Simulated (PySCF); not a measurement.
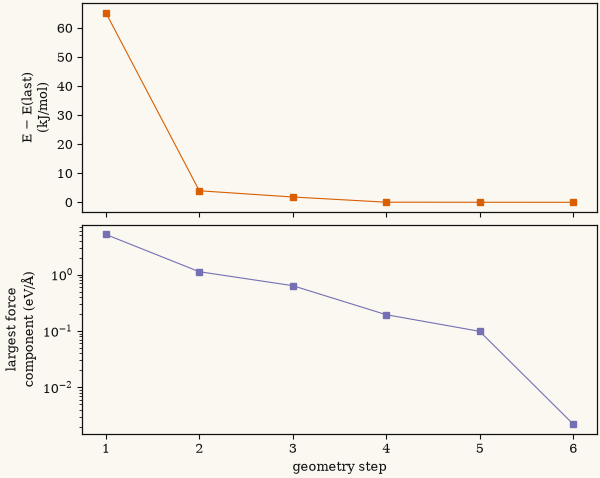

History of a geometry optimisation. The run: MnN2 molecule (charge +1), by RKS-based PBE0, Mn def2-TZVP, N def2-TZVP; non-relativistic Hamiltonian; density fitting (PySCF 2.14.0). The start has point group C2v, which is kept. A held symmetry can leave a saddle point.

The optimisation met its thresholds at geometry 6, counting the start as the first. The energy fell by about 65 kJ/mol from the first step to the last. The largest force component goes from about 5.2 eV/Å at the start to 2.2 × 10⁻³ eV/Å at the end.

Cost: the PySCF run behind this (3 atoms in its input) took 5.2 s of wall time on 4 threads (processor not recorded).
